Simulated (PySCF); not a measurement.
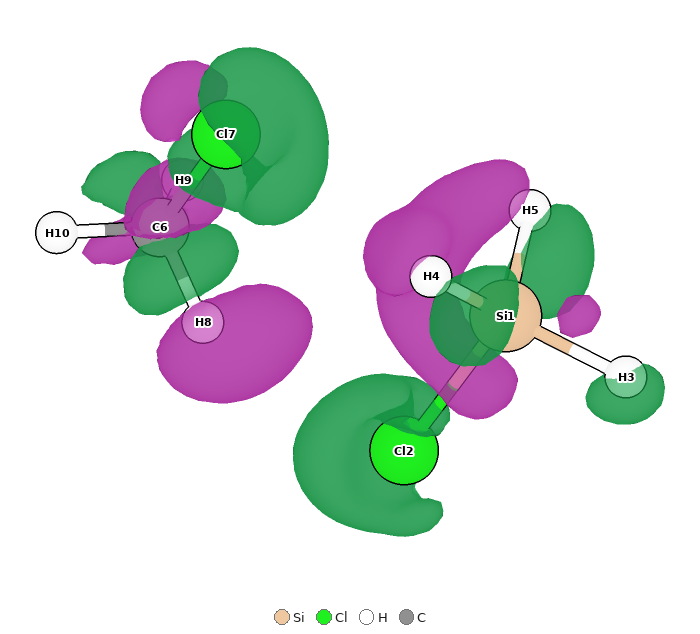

Figure. CH6Cl2Si, SMILES `[SiH3]Cl.CCl`. Density of the complex less the densities of the two fragments at the same geometry, ±0.003 e/Å³ (green: gain, purple: loss). Fragment A: SiH3Cl (atoms 1–5); fragment B: H3CCl.

Method: HF/def2-SVP; geometry: GFN2-xTB; program: PySCF. GFN2-xTB bond lengths at metals and heavier atoms can be off by up to 0.1 Å and shapes distorted, which carries into these values.

Q: Which way does charge flow?

A: Hirshfeld charges show almost no net transfer (under 0.005 e). By Hirshfeld charges, electrons gather most on Cl2 (−0.012 e) and leave H8 most (+0.011 e); 0.07 e is displaced in all, which induces a dipole of 0.15 D.

Q: What is the interaction energy, and which contacts carry it?

A: The counterpoise-corrected interaction energy of the frozen fragments is +0.9 kcal/mol without dispersion correction and −3.3 kcal/mol with D3(BJ). The pair geometry is semi-empirical, not a minimum at this level. Contacts: Cl2···H8, weak C–H hydrogen bond, 2.72 Å, ρ = 0.010 a.u.; H5···Cl7, 3.26 Å, ρ = 0.006 a.u., a bond path close to vanishing (ellipticity 5.1). The pose is a local one from a semi-empirical search, not shown to be the most stable.

Run time: the PySCF run behind this (10 atoms in its input) took 7.6 s of wall time on one thread of Intel Xeon at 2.5 GHz (Skylake/Cascade Lake). The host was shared with other jobs.
